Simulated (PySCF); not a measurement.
C2H8FGeN

Input

```
{"job": {"kind": "uv", "xc": "wB97X-D", "basis": "def2-SVPD", "nstates": 8, "ntriplets": 3}, "charge": 0, "multiplicity": 1}
C     -2.168235     0.074174    -0.559053
N     -0.726741    -0.026804    -0.719834
Ge     0.452844     0.193843     0.625200
C      2.312096    -0.020821     0.021190
F      0.209764    -1.071946     1.866534
H     -2.379451     0.811720     0.214361
H     -2.622348     0.409180    -1.494361
H     -2.629924    -0.872585    -0.262533
H     -0.486668    -0.706414    -1.427655
H      0.033718     1.409337     1.406904
H      2.579358     0.763703    -0.679004
H      2.985033     0.021928     0.872174
H      2.436166    -0.984827    -0.465396
```

Launched as:

```sh
OMP_NUM_THREADS=1 python probes_run.py task.json out
```

Geometry: GFN2-xTB.

Level of theory: PySCF 2.14.0, wB97X-D/def2-SVPD, SCF density, gas phase.

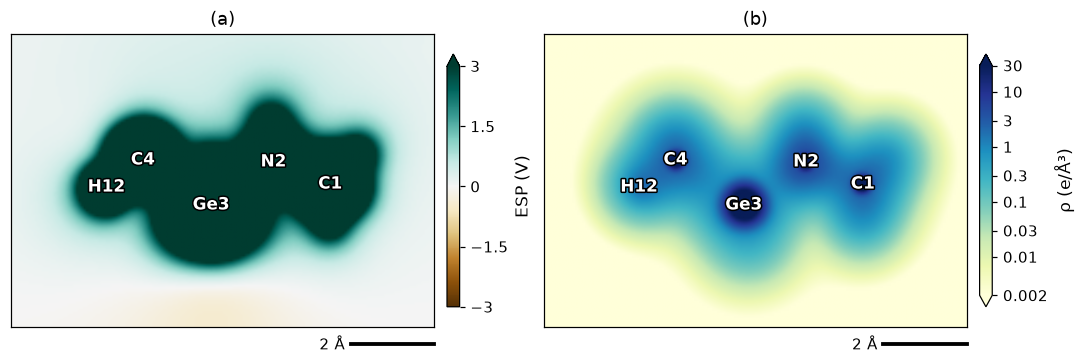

Figure 1. (a) electrostatic potential; (b) electron density on the plane of atoms N2, Ge3 and C4.

Question: Read the bonding off the picture.

Answer: The plane passes through C, N, Ge and H nuclei. C–N (1.45 Å): ρ is about 1.9 e/Å³ halfway. Ge–N (1.80 Å): the density is about 1 e/Å³ at the midpoint. C–Ge (1.97 Å): ρ at the midpoint is about 0.88 e/Å³. C–H (1.09 Å): ρ at the midpoint is about 1.9 e/Å³. In this plane, outside the dense part of the molecule, the potential is most negative (−0.4 V) near H10, which lies off the plane.

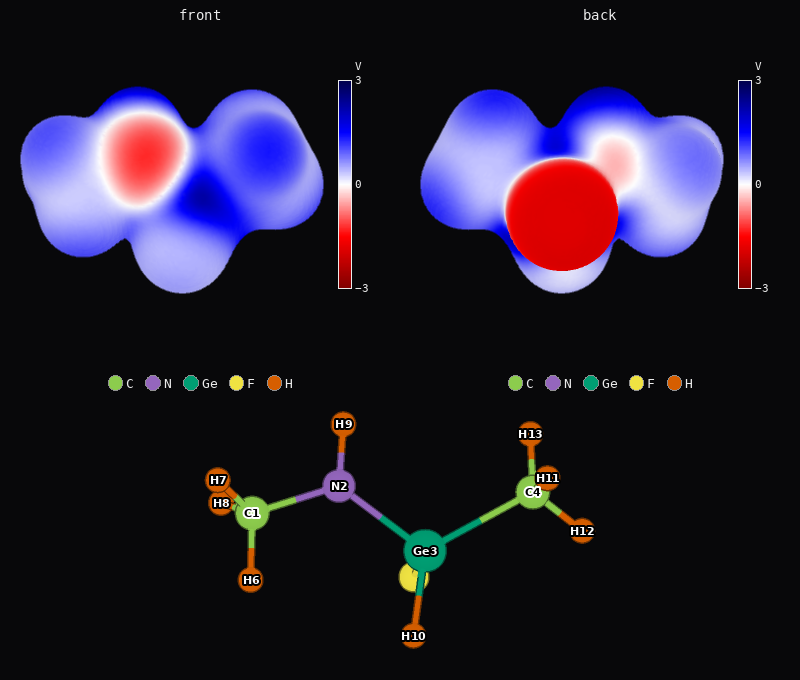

Figure 2. The molecular electrostatic potential painted on the density surface at 0.004 e/bohr³, seen from the front and from behind; red is negative and blue positive. The bare structure is drawn below in the same view.

Question: Describe the electrostatic potential map.

Answer: The most negative region (about −1.9 V) lies over F5, the most positive (about +2.3 V) over Ge3 and H9.

Question: What dipole moment does the calculation give?

Answer: Its dipole moment is 2.60 D.

Cost: the TDDFT wB97X-D/def2-SVPD run behind this (13 atoms in its input) needed 65 s of wall time on one thread of Arm Neoverse N1, with a peak memory of 0.81 GiB. The host was shared with other jobs, which can slow a run.
